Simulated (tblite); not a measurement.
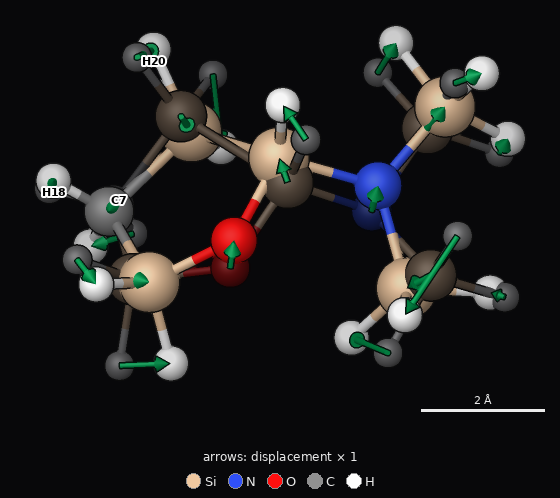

This is a relaxation of CH13NOSi5. The starting structure is drawn faded, the final one solid; green arrows show the displacements, at their true length. The two geometries are superimposed by the best rigid fit.

A ball-and-stick model, seen at a tilt.

Method: GFN2-xTB geometry optimisation, gas phase (tblite 0.8.0). 

**Describe the change and its energy.**

The largest move after the best rigid fit is that of an H atom, 1.62 Å. By element the largest moves are H 1.62 Å, Si 0.63 Å, N 0.58 Å, O 0.53 Å, C 0.36 Å. Some distances before and after: Si–Si 2.744 → 3.074 Å, Si–Si 2.415 → 2.299 Å, O–Si 1.698 → 1.640 Å, N–Si 1.677 → 1.734 Å. Among the angles between lasting bonds that change: Si–N–Si 108.9° → 124.2°, Si–Si–H 112.5° → 122.2°, O–Si–H 111.3° → 102.6°. Among other motions, torsion angles change about C–Si by about 45°, C–Si by about 40°, Si–Si by about 30°. Over 192 geometry steps the energy falls by 0.950 eV.

Cost: the GFN2-xTB geometry optimisation behind this (21 atoms in its input) took 2.1 s (wall time) on one thread of Arm Neoverse V2, with a peak memory of 0.18 GiB. The host was shared with other jobs.
